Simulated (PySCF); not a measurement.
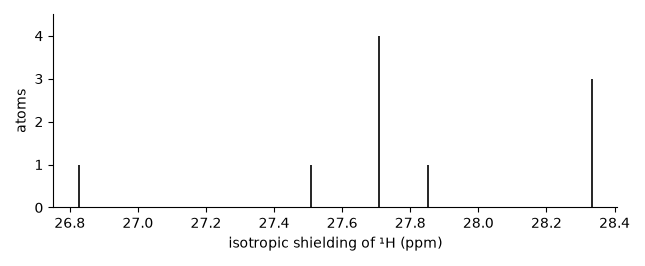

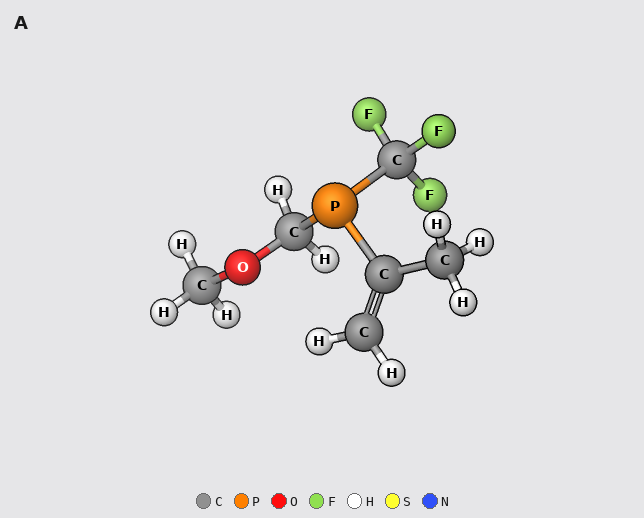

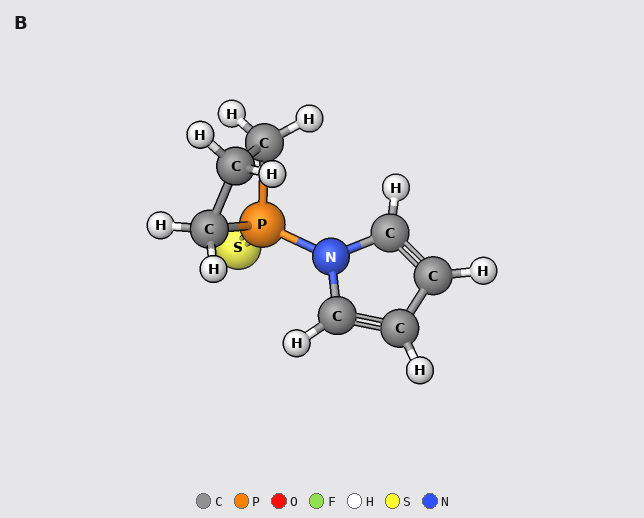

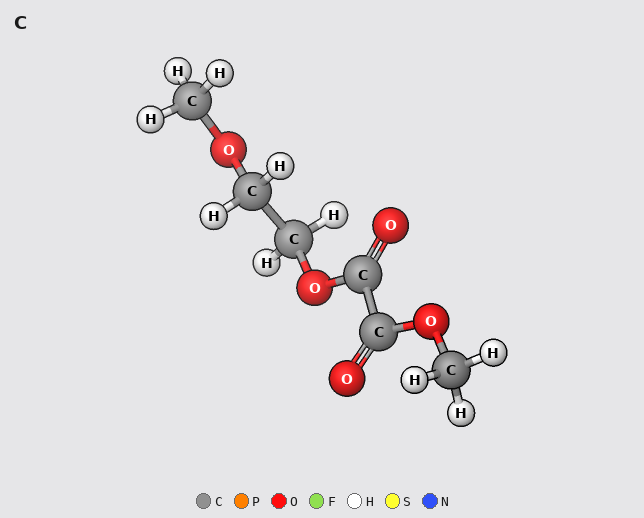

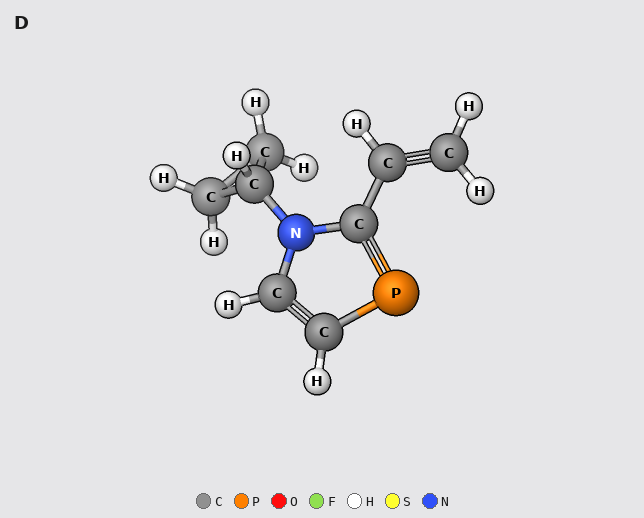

The sticks are computed shieldings of one of the molecules, for one fixed geometry (GFN2-xTB) with near-equal lines merged to their mean. Low shielding means a high chemical shift. Method: GIAO PBE0/pcSseg-1 NMR shielding, non-relativistic, gas phase (PySCF 2.14.0).

**Which molecule gives this pattern?**

C, `COCCOC(=O)C(=O)OC`. Its 10 H atoms give lines at 26.83, 27.51, 27.71 (4 atoms), 27.85, 28.33 (3 atoms) ppm.

The geometry is semi-empirical. Around P such bond lengths and angles can be off by a tenth of an ångström or more and by several degrees, and values that hang on the shape move with them.

Time and hardware: 4 timed runs behind this (PBE0/pcSseg-1 NMR shielding; inputs of 20 to 21 atoms) took 2.4 to 2.9 min of wall time each, on one thread (processor not recorded).
